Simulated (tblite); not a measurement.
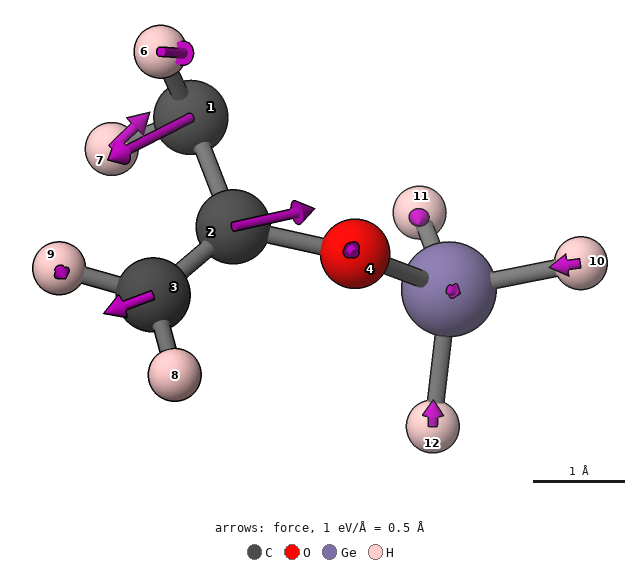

Starting geometry of C3H7GeO (multiplicity 2) with the computed forces as purple arrows. Style: ball-and-stick. Shown at a tilt.

Method: GFN2-xTB geometry optimisation, gas phase in tblite 0.8.0. 

### What follows when this structure is relaxed?

It isn't relaxed: the largest force vector, on a C atom, is 2.76 eV/Å. The final displacements have little in common with the starting forces (cosine between the two patterns 0.28). The energy falls by 1.494 eV in 139 geometry steps. An H atom moves most after the best rigid fit: 2.32 Å. By element the largest moves are H 2.32 Å, C 0.71 Å, O 0.49 Å, Ge 0.26 Å. Among the contacts that change: C–C 1.497 → 1.376 Å, C–C 1.310 → 1.380 Å, Ge–H 1.553 → 1.487 Å, Ge–H 1.560 → 1.503 Å. Among the angles between lasting bonds that change: C–C–H 105.4° → 120.9°, H–C–H 110.2° → 118.6°, O–Ge–H 106.4° → 99.4°. Among other motions, groups turn about C–O by about 60°, Ge–O by about 20°. Cost: 0.93 s on 1 thread of Arm Neoverse N1 (shared host).
